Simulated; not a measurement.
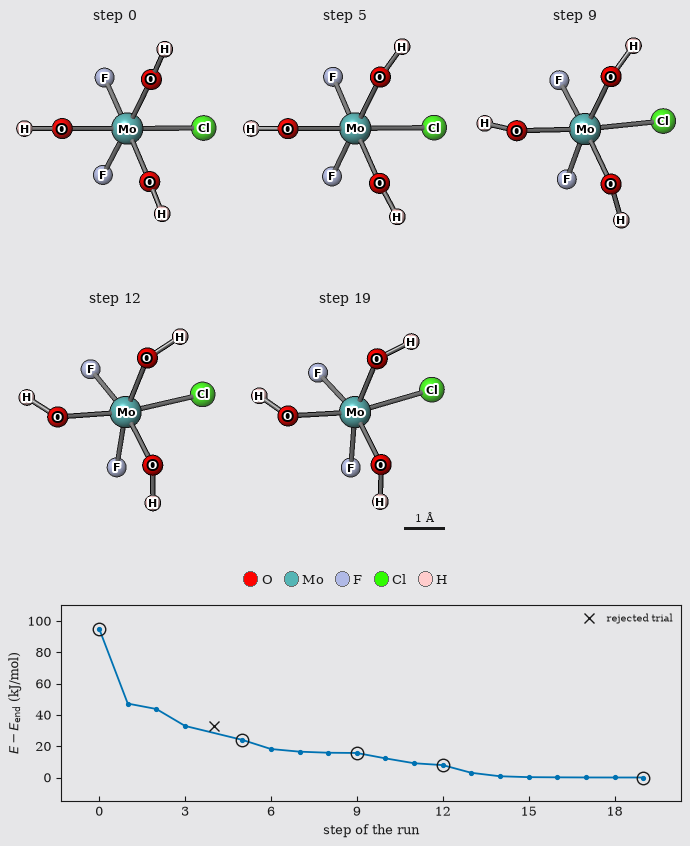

Frames of a relaxation of MoH3O3ClF2, marked on the history of the run. A ball-and-stick model, seen face on.

The start comes from GFN2-xTB.

Level of theory: RKS PBE0-D4/def2-TZVP. Set-up: force threshold 0.005 eV/Å; at most 150 steps.

> Describe the path.

The largest move after the best rigid fit is that of an H atom, 0.58 Å. Largest moves by element: H 0.58 Å, Cl 0.55 Å, F 0.53 Å, O 0.28 Å, Mo 0.15 Å. Near-neighbour distances that change, for instance: Cl–Mo 2.239 → 2.342 Å, Mo–O 1.748 → 1.847 Å, Mo–O 1.780 → 1.854 Å, F–Mo 1.804 → 1.870 Å. Bond angles that change, for instance: Mo–O–H 171.5° → 122.2°, Mo–O–H 171.8° → 124.9°, Mo–O–H 162.7° → 119.2°. After 18 accepted moves (19 points after the start) the energy has fallen by 95.1 kJ/mol. Largest force component: 3.4 eV/Å at the start, 0.0044 eV/Å at the end. The line search rejected the trial step at point 4 of the run, counted from 0. The run took 2.5 min on 4 threads of Arm Neoverse V2, on a shared host. From step 0 to 5: an H atom moves most (0.26 Å), energy −71.1 kJ/mol. From step 5 to 9: an H atom moves most (0.33 Å), energy −8.37 kJ/mol. From step 9 to 12: F atoms move most (0.29 Å), energy −7.75 kJ/mol. From step 12 to 19: Cl and H atoms move most (0.13 Å), energy −7.92 kJ/mol.
